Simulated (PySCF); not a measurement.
## Electronic structure of C₃H₁₀NSi₃ (SMILES C[SiH2][C](C#N)[SiH2][SiH3]) (doublet) in real space

```xyz
17

C    -2.2835    1.2826   -0.0894
Si   -1.6934   -0.5059   -0.3281
C    -0.1588   -0.7892    0.7299
C    -0.2387   -0.4134    2.0403
N    -0.3135   -0.1040    3.1567
Si    1.4987   -1.3458    0.0923
Si    2.5492    0.5445   -0.7904
H    -2.4849    1.4828    0.9594
H    -1.5346    1.9969   -0.4215
H    -3.1959    1.4759   -0.6458
H    -2.7503   -1.4394    0.0821
H    -1.3056   -0.7532   -1.7234
H     1.2573   -2.3629   -0.9399
H     2.2852   -1.9572    1.1693
H     1.7501    1.1265   -1.8716
H     3.8560    0.1917   -1.3506
H     2.7557    1.5822    0.2196
```

Geometry: GFN2-xTB.

These are results of UKS B3LYP, pcH-1 on C H N Si, non-relativistic, mean-field spin-orbit, GIAO (PySCF), not measurements.

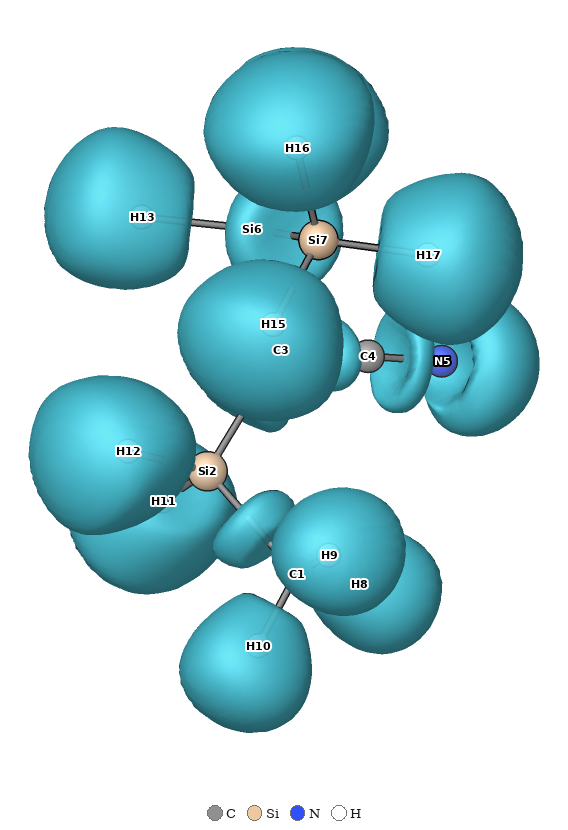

Figure 1. Isosurface of the ELF at 0.8 (cyan), seen at an oblique angle. Core shells and regions of very low density are left out.

> Describe the localisation domains.

At this value the surface marks out one region between bonded C–C atoms (shared pairs), one region between bonded C–N atoms (shared pairs), three regions between bonded C–Si atoms (shared pairs), one region between bonded Si–Si atoms (shared pairs), ten regions around hydrogen nuclei and one lobe on N, pointing away from the bonds (non-bonding electrons). Profiles from the grid: C–N (1.16 Å): the ELF peaks at about 0.85 between the atoms: a multiple bond. C–C (1.37 Å): the ELF peaks at about 0.95 between the atoms: a covalent bond.

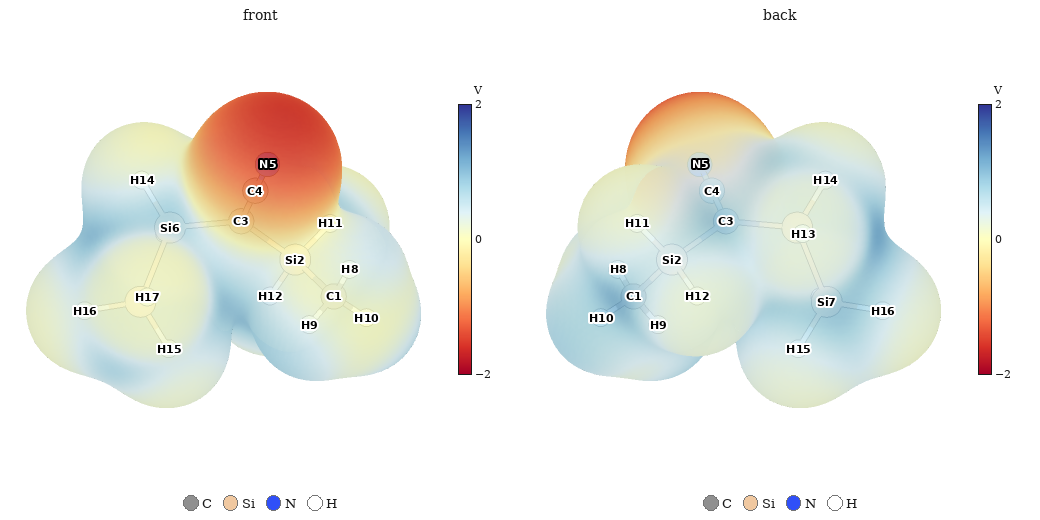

Figure 2. The electrostatic potential painted on the density surface at 0.001 e/bohr³, seen from the front and from behind; red is negative and blue positive.

> Describe the electrostatic potential map.

The most negative region (about −1.6 V) lies over N5, the most positive (about +1.1 V) over Si2 and Si6. N5 is a likely acceptor of a hydrogen bond.

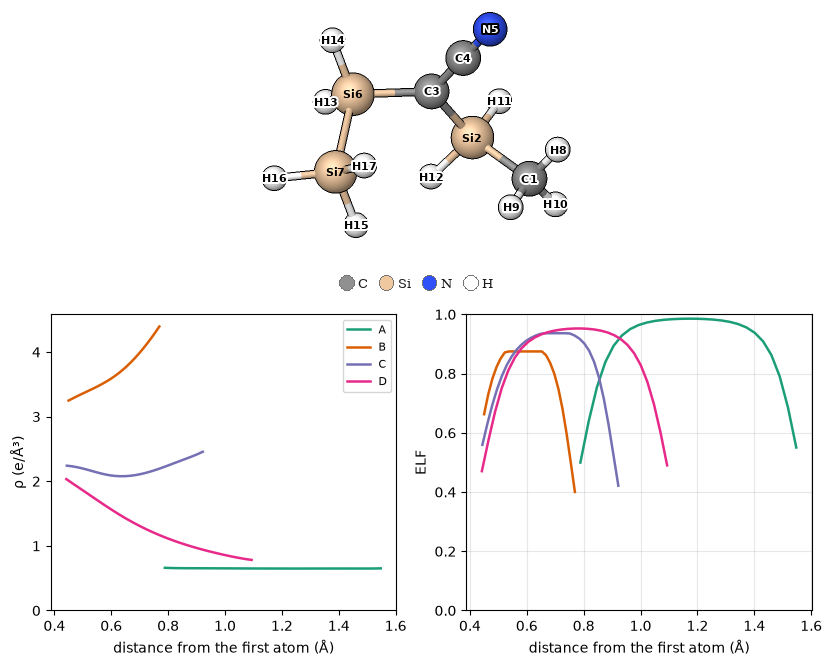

Figure 3. Total electron density and electron localisation function along straight lines between neighbouring atoms. The curves leave out the atomic cores. The structure is drawn too.

> Which curve belongs to which contact (C–C, C–N, C–Si and Si–Si)? The first atom named is at distance zero.

Curve A: Si–Si (2.34 Å): the density is about 0.65 e/Å³ at the midpoint; the ELF peaks at about 1 between the atoms (a covalent bond). Curve B: C–N (1.16 Å): ρ is about 3.5 e/Å³ halfway; the ELF peaks at about 0.85 between the atoms (a multiple bond). Curve C: C–C (1.37 Å): ρ at the midpoint is about 2.1 e/Å³; the ELF peaks at about 0.95 between the atoms; a covalent bond. Curve D: C–Si (1.86 Å): ρ is about 0.93 e/Å³ halfway; the ELF peaks at about 0.95 between the atoms; a covalent bond.

The PySCF run behind this (17 atoms in its input) took 1.7 min on one thread of Arm Neoverse V2, with a peak memory of 1.2 GiB. The host was shared with other jobs, which can slow a run.
